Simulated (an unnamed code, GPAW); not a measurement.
# A Ga chain with one Sn atom in line: relaxation, then transmission at several levels

Wanted: T(E) of a Ga chain with one Sn atom in line at a relaxed geometry in two programs, beside the unrelaxed structure.

Method: unnamed-code plane waves; relaxation of the junction with the lead ends held, in the first sound run; inputs show where later runs differ, in GPAW 26.7.0 and the unnamed code.

### 1. Set-up

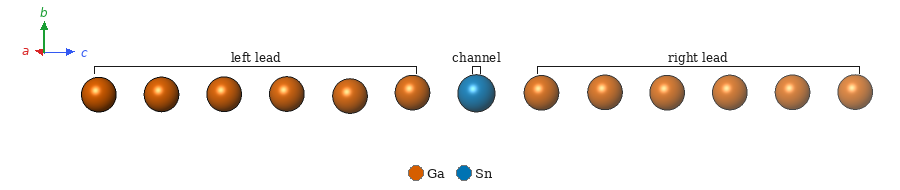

The starting structure, seen from the side, with the c axis across the page (gallium orange, tin blue).

The cell holds 13 atoms: 12 Ga and 1 Sn. Cell: a = 9.000 Å, b = 9.000 Å, c = 33.323 Å, α = 90.0°, β = 90.0°, γ = 90.0°. Regions: left lead, 6 atoms (6 Ga); channel, 1 atom (1 Sn); right lead, 6 atoms (6 Ga). Vacuum lies along a and b. The structure is stacked along c, and the current runs across the ab planes.

### 2. Relaxing the atoms

Transmission follows bond lengths closely, so the atoms between the held lead ends are relaxed first, from a slightly shaken start that lets symmetry break.

File input.yaml:

```yaml
crystal:
  lattice:
    - [9.0, 0.0, 0.0]
    - [0.0, 9.0, 0.0]
    - [0.0, 0.0, 33.323]
  atoms:
    - { symbol: Ga, position: [0.5, 0.5, 0.0382618612] }
    - { symbol: Ga, position: [0.5, 0.5, 0.1147855835] }
    - { symbol: Ga, position: [0.5, 0.5, 0.1913093059] }
    - { symbol: Ga, position: [0.5, 0.5, 0.2678330282] }
    - { symbol: Ga, position: [0.5060891885, 0.4897388936, 0.3452192756] }
    - { symbol: Ga, position: [0.5002321241, 0.5043941667, 0.4212276469] }
    - { symbol: Sn, position: [0.5060908621, 0.5001058125, 0.4995352494] }
    - { symbol: Ga, position: [0.5019349497, 0.5014403562, 0.578798272] }
    - { symbol: Ga, position: [0.4991756539, 0.5023981356, 0.6562773304] }
    - { symbol: Ga, position: [0.5, 0.5, 0.7321669718] }
    - { symbol: Ga, position: [0.5, 0.5, 0.8086906941] }
    - { symbol: Ga, position: [0.5, 0.5, 0.8852144165] }
    - { symbol: Ga, position: [0.5, 0.5, 0.9617381388] }
kpoints:
  mp_grid: { grid: [1, 1, 3] }
hamiltonian:
  xc: pbe
scf:
  occupations: { method: fermi_dirac, width: 0.1 }
relax:
  f_tol: 0.03
  max_steps: 80
  constraints: [{ sites: [0, 1, 2, 3, 9, 10, 11, 12] }]
```

On the command line:

```console
$ dft run input.yaml --threads 4 --pin off --max-ram 8192MiB --backend cpu --events-out ev --progress --plain --runs-dir out
```

Numbers of over 12 decimals in the logs are rounded to 6 here.

Output:

```text
Engine: dft, x86_64-unknown-linux-gnu
Pseudopotentials: kind: paw
Pseudopotential: Ga, paw, valence charge 13, recommended cutoff 420 eV (normal), Ga.paw
Pseudopotential: Sn, paw, valence charge 14, recommended cutoff 420 eV (normal), Sn.paw
Functional definition: PBE
  parameter kappa = 0.804
  parameter beta = 0.066725
  exchange = pbe_x(kappa = kappa, mu = beta*pi^2/3)
  correlation = pbe_c(beta = beta)
Crystal: 13 atoms, lattice volume = 2699.163 Å³
Basis set: ecut = 420 eV, 52723 PW (Γ), exchange–correlation on 128×128×450 points (8 copies of the dense FFT grid, shifted against one another)
Bands: 102, of which v1, the nominal top of the filled ones, is band 85 counted from 1 (84 counted from 0)
Symmetry: 1 space group operations
Space group: P1 (ITA 1), of the structure as read, at distance tolerance 1.4e-4 Å
k-points: 2 of 3 (time reversal used)
Non-local potential: Ga, projectors of the file, l = 0: 2, l = 1: 2, l = 2: 3, l = 3: 1
Non-local potential: Sn, projectors of the file, l = 0: 2, l = 1: 2, l = 2: 2, l = 3: 2
PAW form: soft (Blöchl's): semilocal exchange-correlation on the pseudo side does not see the compensation charge
PAW one-centre angular grid: Ga, 590 points (default); XC on 64 Gauss nodes
PAW one-centre angular grid: Sn, 590 points (default); XC on 64 Gauss nodes
Initial density: superposition of atomic densities (neutral atoms: chi_scale 0, normalization atom), corrected by the library's trained network
Initial wavefunctions: pseudopotential atomic-orbital guess
Functional: x = pbe(κ = 0.804, μ = 0.219515), c = pbe(β = 0.066725)
SCF iter   1: F=—  HF=-51403.744928 eV  |F-HF|=—  |Δ(HF+E_count)|=         —  Δρ=1.69e-3  dr2=1.05e0  ethr=1.77e-3  ⟨swp⟩=5.5  Hψ=807  notcnv=0
preconditioner: auto → LDOS  [metal: Δε(μ)=0.104 eV  Ē_g=13.500 eV  σ=0.100 eV  W_gap=0.25  n_scr=246 (ndim 8)  ℏωp=9.0 eV  f_vac=0.735  D(μ)=23.38/eV (n_scr^D=92)  β→1.0]
SCF iter   2: F=—  HF=-51403.699369 eV  |F-HF|=—  |Δ(HF+E_count)|=   4.56e-2  Δρ=6.35e-4  dr2=1.01e-1  ethr=6.18e-4  ⟨swp⟩=2.5  Hψ=240  notcnv=0
SCF iter   3: F=—  HF=-51403.696373 eV  |F-HF|=—  |Δ(HF+E_count)|=   3.00e-3  Δρ=1.87e-4  dr2=5.32e-3  ethr=5.94e-5  ⟨swp⟩=2.0  Hψ=209  notcnv=0
SCF iter   4: F=—  HF=-51403.696501 eV  |F-HF|=—  |Δ(HF+E_count)|=   1.28e-4  Δρ=1.35e-4  dr2=8.00e-4  ethr=3.13e-6  ⟨swp⟩=2.0  Hψ=362  notcnv=0
SCF iter   5: F=—  HF=-51403.696216 eV  |F-HF|=—  |Δ(HF+E_count)|=   2.85e-4  Δρ=5.69e-5  dr2=5.02e-4  ethr=4.71e-7  ⟨swp⟩=2.0  Hψ=368  notcnv=0
SCF iter   6: F=—  HF=-51403.696183 eV  |F-HF|=—  |Δ(HF+E_count)|=   3.29e-5  Δρ=2.17e-5  dr2=5.89e-5  ethr=2.96e-7  ⟨swp⟩=2.0  Hψ=222  notcnv=0
SCF iter   7: F=-51403.696172 eV  HF=-51403.696178 eV  |F-HF|=6.05e-6  |Δ(HF+E_count)|=   5.23e-6  Δρ=8.84e-6  dr2=8.95e-6  ethr=1.32e-8  ⟨swp⟩=5.0  Hψ=632  notcnv=0
SCF 1 converged in 7 iterations: F = -51403.696172 eV  dr2 = 8.95e-6
  greatest PAW one-centre occupation: 0.995 electrons in one spin orbital (limit 2), on the Ga atom at site 4 (counted from 0), in its partial waves of l = 2
relax step   1: F+E_penalty+E_count = -51403.69617193 eV  Δ(F+E_penalty+E_count) = +0.000e0 eV  max|allowed force component| = 1.612e-1 eV/Å  Δτ_max = 0.0000 Å  (7 SCF iters, dr2 threshold 2.25e-5 eV, accepted)
Initial density: handed on by an earlier stage of this run
Initial wavefunctions: those handed on with the density
iter 1 solved again at ethr=3.25e-5 eV; its pass at ethr=3.10e-3 eV (dr2=5.52e-2 eV) is discarded
SCF iter   1: F=—  HF=-51403.720872 eV  |F-HF|=—  |Δ(HF+E_count)|=         —  Δρ=5.16e-4  dr2=5.58e-2  ethr=3.25e-5  ⟨swp⟩=2.0  Hψ=522  notcnv=0
preconditioner: auto → LDOS  [metal: Δε(μ)=0.113 eV  Ē_g=13.486 eV  σ=0.100 eV  W_gap=0.27  n_scr=246 (ndim 8)  ℏωp=9.0 eV  f_vac=0.736  D(μ)=23.58/eV (n_scr^D=92)  β→1.0]
SCF iter   2: F=—  HF=-51403.717055 eV  |F-HF|=—  |Δ(HF+E_count)|=   3.82e-3  Δρ=1.81e-4  dr2=2.22e-3  ethr=3.25e-5  ⟨swp⟩=1.0  Hψ=204  notcnv=0
SCF iter   3: F=—  HF=-51403.717032 eV  |F-HF|=—  |Δ(HF+E_count)|=   2.31e-5  Δρ=9.68e-5  dr2=3.99e-4  ethr=1.31e-6  ⟨swp⟩=2.0  Hψ=378  notcnv=0
SCF iter   4: F=—  HF=-51403.716911 eV  |F-HF|=—  |Δ(HF+E_count)|=   1.21e-4  Δρ=2.82e-5  dr2=7.02e-5  ethr=2.35e-7  ⟨swp⟩=2.0  Hψ=376  notcnv=0
SCF iter   5: F=—  HF=-51403.716907 eV  |F-HF|=—  |Δ(HF+E_count)|=   3.87e-6  Δρ=1.62e-5  dr2=1.43e-5  ethr=4.13e-8  ⟨swp⟩=2.0  Hψ=364  notcnv=0
SCF iter   6: F=—  HF=-51403.716906 eV  |F-HF|=—  |Δ(HF+E_count)|=   1.67e-6  Δρ=6.69e-6  dr2=4.51e-6  ethr=8.41e-9  ⟨swp⟩=2.0  Hψ=370  notcnv=0
SCF iter   7: F=-51403.716905 eV  HF=-51403.716905 eV  |F-HF|=5.41e-7  |Δ(HF+E_count)|=   2.56e-7  Δρ=3.09e-6  dr2=8.92e-7  ethr=9.56e-10  ⟨swp⟩=5.0  Hψ=749  notcnv=0
SCF 2 converged in 7 iterations: F = -51403.716905 eV  dr2 = 8.92e-7
  greatest PAW one-centre occupation: 0.995 electrons in one spin orbital (limit 2), on the Ga atom at site 8 (counted from 0), in its partial waves of l = 2
relax step   2: F+E_penalty+E_count = -51403.71690474 eV  Δ(F+E_penalty+E_count) = -2.073e-2 eV  max|allowed force component| = 1.303e-1 eV/Å  Δτ_max = 0.0752 Å  (7 SCF iters, dr2 threshold 1.62e-6 eV, accepted)
SCF iter   1: F=—  HF=-51403.803514 eV  |F-HF|=—  |Δ(HF+E_count)|=         —  Δρ=7.26e-4  dr2=1.10e-1  ethr=2.41e-3  ⟨swp⟩=5.5  Hψ=435  notcnv=0
preconditioner: auto → LDOS  [metal: Δε(μ)=0.102 eV  Ē_g=13.481 eV  σ=0.100 eV  W_gap=0.25  n_scr=246 (ndim 8)  ℏωp=9.0 eV  f_vac=0.736  D(μ)=23.03/eV (n_scr^D=92)  β→1.0]
SCF iter   2: F=—  HF=-51403.800932 eV  |F-HF|=—  |Δ(HF+E_count)|=   2.58e-3  Δρ=3.98e-4  dr2=1.67e-2  ethr=6.48e-5  ⟨swp⟩=2.0  Hψ=355  notcnv=0
SCF iter   3: F=—  HF=-51403.799754 eV  |F-HF|=—  |Δ(HF+E_count)|=   1.18e-3  Δρ=1.06e-4  dr2=9.22e-4  ethr=9.84e-6  ⟨swp⟩=2.0  Hψ=371  notcnv=0
SCF iter   4: F=—  HF=-51403.799639 eV  |F-HF|=—  |Δ(HF+E_count)|=   1.16e-4  Δρ=4.91e-5  dr2=1.32e-4  ethr=5.43e-7  ⟨swp⟩=2.0  Hψ=374  notcnv=0
SCF iter   5: F=—  HF=-51403.799649 eV  |F-HF|=—  |Δ(HF+E_count)|=   1.08e-5  Δρ=2.77e-5  dr2=4.03e-5  ethr=7.74e-8  ⟨swp⟩=2.0  Hψ=379  notcnv=0
SCF iter   6: F=—  HF=-51403.799645 eV  |F-HF|=—  |Δ(HF+E_count)|=   4.37e-6  Δρ=9.34e-6  dr2=1.09e-5  ethr=2.37e-8  ⟨swp⟩=2.0  Hψ=362  notcnv=0
SCF iter   7: F=—  HF=-51403.799645 eV  |F-HF|=—  |Δ(HF+E_count)|=   1.73e-7  Δρ=5.42e-6  dr2=2.54e-6  ethr=6.39e-9  ⟨swp⟩=2.0  Hψ=376  notcnv=0
SCF iter   8: F=-51403.799645 eV  HF=-51403.799645 eV  |F-HF|=2.68e-7  |Δ(HF+E_count)|=   2.50e-7  Δρ=2.04e-6  dr2=4.85e-7  ethr=6.24e-10  ⟨swp⟩=4.0  Hψ=613  notcnv=0
SCF 3 converged in 8 iterations: F = -51403.799645 eV  dr2 = 4.85e-7
relax step   3: F+E_penalty+E_count = -51403.79964456 eV  Δ(F+E_penalty+E_count) = -8.274e-2 eV  max|allowed force component| = 2.174e-1 eV/Å  Δτ_max = 0.2000 Å  (8 SCF iters, dr2 threshold 1.06e-6 eV, accepted)
[... from here on, the SCF cycles and remarks between the steps are left out ...]
relax step   4: F+E_penalty+E_count = -51403.92771610 eV  Δ(F+E_penalty+E_count) = -1.281e-1 eV  max|allowed force component| = 1.694e-1 eV/Å  Δτ_max = 0.1949 Å  (6 SCF iters, dr2 threshold 3.09e-5 eV, accepted)
relax step   5: F+E_penalty+E_count = -51404.01763627 eV  Δ(F+E_penalty+E_count) = -8.992e-2 eV  max|allowed force component| = 1.743e-1 eV/Å  Δτ_max = 0.1953 Å  (6 SCF iters, dr2 threshold 1.74e-5 eV, accepted)
relax step   6: F+E_penalty+E_count = -51404.07243726 eV  Δ(F+E_penalty+E_count) = -5.480e-2 eV  max|allowed force component| = 1.024e-1 eV/Å  Δτ_max = 0.2000 Å  (6 SCF iters, dr2 threshold 1.85e-5 eV, accepted)
relax step   7: F+E_penalty+E_count = -51404.11046781 eV  Δ(F+E_penalty+E_count) = -3.803e-2 eV  max|allowed force component| = 9.460e-2 eV/Å  Δτ_max = 0.1954 Å  (8 SCF iters, dr2 threshold 3.61e-6 eV, accepted)
relax step   8: F+E_penalty+E_count = -51404.13122815 eV  Δ(F+E_penalty+E_count) = -2.076e-2 eV  max|allowed force component| = 4.086e-2 eV/Å  Δτ_max = 0.1967 Å  (8 SCF iters, dr2 threshold 3.08e-6 eV, accepted)
relax step   9: F+E_penalty+E_count = -51404.14746703 eV  Δ(F+E_penalty+E_count) = -1.624e-2 eV  max|allowed force component| = 2.910e-2 eV/Å  Δτ_max = 0.2000 Å  (10 SCF iters, accepted)
relax step  10: F+E_penalty+E_count = -51404.15960676 eV  Δ(F+E_penalty+E_count) = -1.214e-2 eV  max|allowed force component| = 2.548e-2 eV/Å  Δτ_max = 0.1983 Å  (9 SCF iters, accepted)
relax step  11: F+E_penalty+E_count = -51404.16962529 eV  Δ(F+E_penalty+E_count) = -1.002e-2 eV  max|allowed force component| = 2.613e-2 eV/Å  Δτ_max = 0.1950 Å  (9 SCF iters, accepted)
SCF iter   1: F=—  HF=-51404.181465 eV  |F-HF|=—  |Δ(HF+E_count)|=         —  Δρ=9.97e-4  dr2=6.37e-2  ethr=2.59e-4  ⟨swp⟩=6.0  Hψ=629  notcnv=0
preconditioner: auto → LDOS  [metal: Δε(μ)=0.031 eV  Ē_g=13.391 eV  σ=0.100 eV  W_gap=0.08  n_scr=246 (ndim 8)  ℏωp=9.0 eV  f_vac=0.732  D(μ)=22.46/eV (n_scr^D=84)  β→1.0]
SCF iter   2: F=—  HF=-51404.177949 eV  |F-HF|=—  |Δ(HF+E_count)|=   3.52e-3  Δρ=4.83e-4  dr2=9.53e-3  ethr=3.74e-5  ⟨swp⟩=2.0  Hψ=436  notcnv=0
SCF iter   3: F=—  HF=-51404.176883 eV  |F-HF|=—  |Δ(HF+E_count)|=   1.07e-3  Δρ=1.56e-4  dr2=1.44e-3  ethr=5.61e-6  ⟨swp⟩=2.0  Hψ=378  notcnv=0
SCF iter   4: F=—  HF=-51404.176747 eV  |F-HF|=—  |Δ(HF+E_count)|=   1.36e-4  Δρ=5.31e-5  dr2=1.50e-4  ethr=8.48e-7  ⟨swp⟩=2.0  Hψ=376  notcnv=0
SCF iter   5: F=—  HF=-51404.176780 eV  |F-HF|=—  |Δ(HF+E_count)|=   3.31e-5  Δρ=3.14e-5  dr2=3.57e-5  ethr=8.85e-8  ⟨swp⟩=2.0  Hψ=378  notcnv=0
SCF iter   6: F=—  HF=-51404.176763 eV  |F-HF|=—  |Δ(HF+E_count)|=   1.64e-5  Δρ=8.98e-6  dr2=5.73e-6  ethr=2.10e-8  ⟨swp⟩=2.0  Hψ=348  notcnv=0
SCF iter   7: F=—  HF=-51404.176763 eV  |F-HF|=—  |Δ(HF+E_count)|=   2.97e-9  Δρ=4.06e-6  dr2=1.38e-6  ethr=3.37e-9  ⟨swp⟩=2.0  Hψ=377  notcnv=0
SCF iter   8: F=—  HF=-51404.176764 eV  |F-HF|=—  |Δ(HF+E_count)|=   2.21e-7  Δρ=1.86e-6  dr2=3.11e-7  ethr=8.12e-10  ⟨swp⟩=2.0  Hψ=377  notcnv=0
SCF iter   9: F=-51404.176764 eV  HF=-51404.176764 eV  |F-HF|=2.87e-8  |Δ(HF+E_count)|=   3.38e-8  Δρ=8.18e-7  dr2=5.32e-8  ethr=5.88e-11  ⟨swp⟩=5.0  Hψ=628  notcnv=0
SCF 12 converged in 9 iterations: F = -51404.176764 eV  dr2 = 5.32e-8
relax step  12: F+E_penalty+E_count = -51404.17676359 eV  Δ(F+E_penalty+E_count) = -7.138e-3 eV  max|allowed force component| = 2.207e-2 eV/Å  Δτ_max = 0.1928 Å  (9 SCF iters, accepted)
SCF converged after 9 iterations
Free energy (F): -51404.176764 eV
Harris-Foulkes:  -51404.176764 eV  (|F-HF|=2.87e-8)
Internal energy: -51403.458880 eV  (E = F + TS)
E sigma→0 (E₀):  -51403.817822 eV
Entropy (-TS):   -0.717883 eV (-55.222 meV/atom)
Fermi energy:    -2.524785 eV
--- Per-component energies (eV) ---
  E_band       = -2597.280132
  E_kinetic    = 1539.192054
  E_local      = -49536.580857  (includes V_loc(G=0)·N_el)
  E_nonlocal   = 5013.768288
  E_hartree    = 23163.075935
  E_xc         = -1194.842881
  E_vxc        = -762.514395  (∫ρ·V_xc dr)
  E_paw        = -27935.584665  (= ΣΔE_a)
  E_vpaw       = -5177.293178  (= ΣTr[D̂ρ^β])
  E_aug_tail   = -0.001389  (compensation charges beyond the density's cutoff)
  E_ewald      = -2452.485365
  E_smearing   = -0.717883  (= −TS)
  E_closure    = -0.000000  (closes the sum)
  Σ components = -51404.176764   (vs F -51404.176764, Δ=0.00e0)
--- Forces (eV/Å), atoms counted from 1 ---
  atom   1  Ga    -0.02340383     0.02135642     0.04041417
  atom   2  Ga     0.02336639    -0.00947177     0.05587025
  atom   3  Ga     0.08936233    -0.05079253    -0.19750079
  atom   4  Ga    -0.09856685     0.04590040     0.37322971
  atom   5  Ga    -0.00288867     0.01022532    -0.00239945
  atom   6  Ga     0.02010810    -0.00204430     0.01683306
  atom   7  Sn    -0.00590876     0.00055174    -0.00773395
  atom   8  Ga     0.01620601    -0.00747361     0.00009029
  atom   9  Ga    -0.01739058    -0.00309103     0.02207157
  atom  10  Ga    -0.08929385     0.01810675    -0.42788782
  atom  11  Ga     0.08907507    -0.01320134     0.22041664
  atom  12  Ga     0.02902276    -0.00596303    -0.06016793
  atom  13  Ga    -0.02969989    -0.00411096    -0.03328424
  max |Σ_I F_I| component: 4.85e-5 eV/Å
--- Relaxed structure (12 steps of the walk, 12 accepted, 0 SCFs on fresh bases) ---
  F+E_penalty+E_count = -51404.17676359 eV   max|allowed force component| = 2.207e-2 eV/Å
  atoms:
    - { symbol: Ga, position: [0.5, 0.5, 0.0382618612] }
    - { symbol: Ga, position: [0.5, 0.5, 0.114786] }
    - { symbol: Ga, position: [0.5, 0.5, 0.1913093059] }
    - { symbol: Ga, position: [0.5, 0.5, 0.2678330282] }
    - { symbol: Ga, position: [0.593722, 0.451853, 0.345445] }
    - { symbol: Ga, position: [0.501546, 0.493667, 0.423213] }
    - { symbol: Sn, position: [0.605044, 0.465185, 0.498548] }
    - { symbol: Ga, position: [0.502766, 0.501363, 0.573758] }
    - { symbol: Ga, position: [0.599363, 0.480735, 0.652499] }
    - { symbol: Ga, position: [0.5, 0.5, 0.7321669718] }
    - { symbol: Ga, position: [0.5, 0.5, 0.808691] }
    - { symbol: Ga, position: [0.5, 0.5, 0.8852144165] }
    - { symbol: Ga, position: [0.5, 0.5, 0.961738] }
```

Wall time 91 s (4 threads of Intel Xeon Platinum 8488C (Sapphire Rapids), shared host); peak memory 2.9 GiB; 5.9 min of CPU time.

Step by step:

```csv
step,energy less that of the first step (eV),largest force component (eV/Å)
1,0.0000,0.1612
2,-0.0207,0.1303
3,-0.1035,0.2174
4,-0.2315,0.1694
5,-0.3215,0.1743
6,-0.3763,0.1024
7,-0.4143,0.0946
8,-0.4351,0.0409
9,-0.4513,0.0291
10,-0.4634,0.0255
11,-0.4735,0.0261
12,-0.4806,0.0221
```

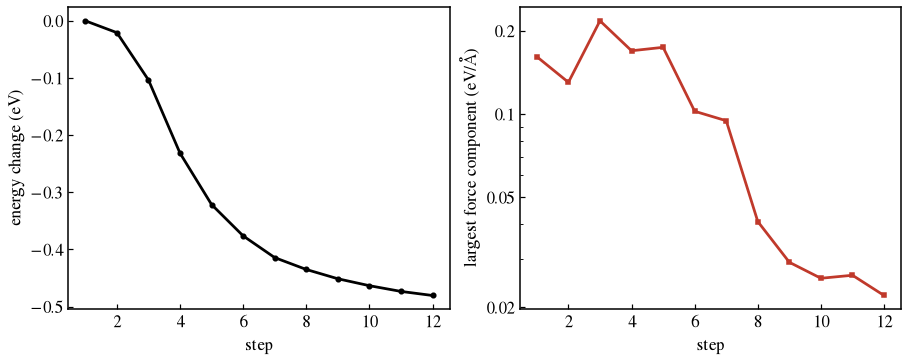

Energy and largest force along the relaxation.

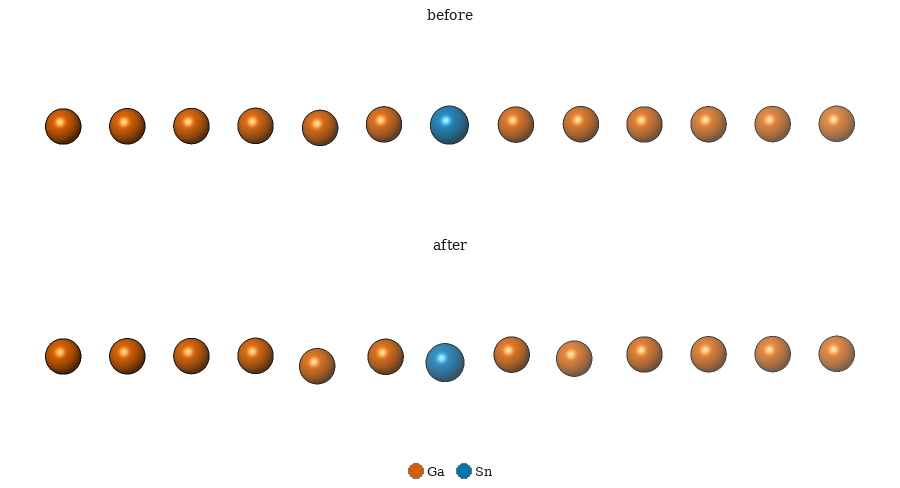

Before and after, at one scale.

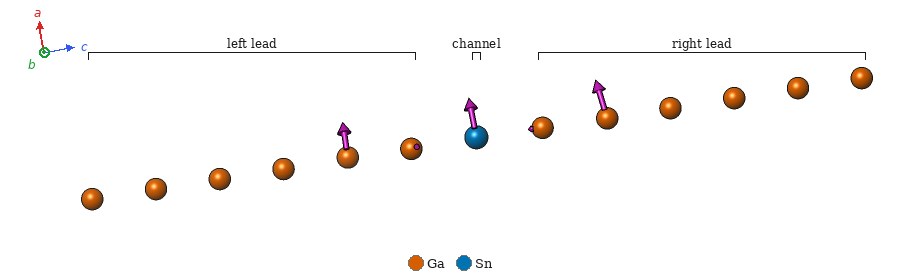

Displacements in the relaxation, exaggerated; the longest in the cell stands for 0.94 Å.

The atoms that moved most (Å):

```
atom     dx      dy      dz  length
 Sn7  0.891  -0.314  -0.033   0.945
 Ga9  0.902  -0.195  -0.126   0.931
 Ga5  0.789  -0.341   0.008   0.859
 Ga8  0.007  -0.001  -0.168   0.168
 Ga6  0.012  -0.097   0.066   0.118
```

This step gave:

| Item | Value |
| --- | --- |
| free energy | -51404.1768 eV |
| smearing term TS | 0.7179 eV |
| symmetry operations | 1 |

The relaxation lowered the energy of the cell by 0.481 eV.

[end of part 1 of 4]

[Logs are printed without paths, hosts, clocks, repeated set-up lines and the standing remarks that a program may print on its own settings, such as how far it seeks lower states.]

[Hosts, paths, dates, database ids (printed as entryN), source tags and the programs' standing remarks are cut or masked in the printed files.]
